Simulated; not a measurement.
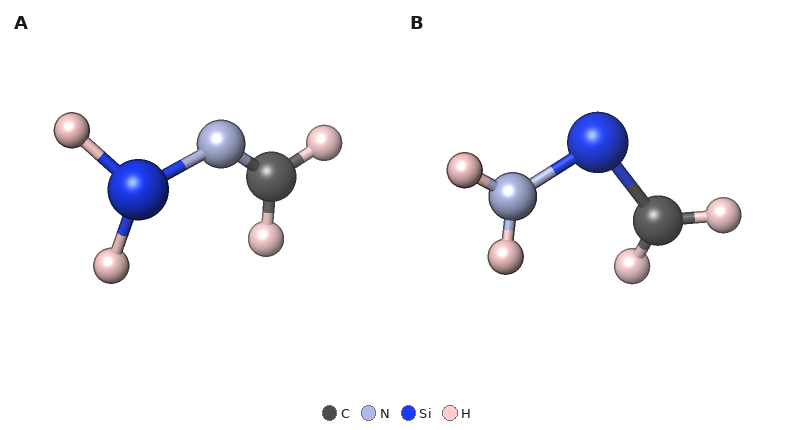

2 stationary structures of one formula. Charge 0, doublet. Geometries: PBE0-D4/def2-TZVP. Electronic energies: UHF-CCSD(T) (frozen core)/def2-TZVPP, without zero-point energy. No frequency run is at hand to confirm each as a minimum. Each is one conformer, not always the lowest.

> Which structure is the most stable?

B is lowest (C1); A lies 29.2 kJ/mol above it (C1).

Give E(B) − E(A) in kJ/mol at these levels too: PBE0-D4/def2-TZVP; PBE0-D4/def2-TZVPP; B3LYP-D4/def2-TZVPP; UHF-CCSD(T) (frozen core)/def2-TZVPP; ωB97M-V/def2-TZVPP; PBE-D4/def2-TZVPP; r2SCAN-D4/def2-TZVPP.

```json
{"level": "PBE0-D4/def2-TZVP", "E(B) − E(A) (kJ/mol)": "−26.7"}
{"level": "PBE0-D4/def2-TZVPP", "E(B) − E(A) (kJ/mol)": "−30.5"}
{"level": "B3LYP-D4/def2-TZVPP", "E(B) − E(A) (kJ/mol)": "−27.2"}
{"level": "UHF-CCSD(T) (frozen core)/def2-TZVPP", "E(B) − E(A) (kJ/mol)": "−29.2"}
{"level": "ωB97M-V/def2-TZVPP", "E(B) − E(A) (kJ/mol)": "−42.3"}
{"level": "PBE-D4/def2-TZVPP", "E(B) − E(A) (kJ/mol)": "−26.6"}
{"level": "r2SCAN-D4/def2-TZVPP", "E(B) − E(A) (kJ/mol)": "−27.3"}
```

The determinant isn't a pure spin state (⟨S²⟩ up to 0.92).

Run times: 14 timed runs behind this (inputs of 7 atoms) needed 2.8 to 71 s of wall time each (median 6.8 s), on 2 threads of Arm Neoverse V2. Of these: PBE-D4/def2-TZVPP (2 runs), 2.8 to 3.3 s each; CCSD(T)/def2-TZVPP (2 runs), 63 to 71 s each. The times give a sense of scale, and aren't a controlled comparison. The hosts were shared, and the program was a development build.
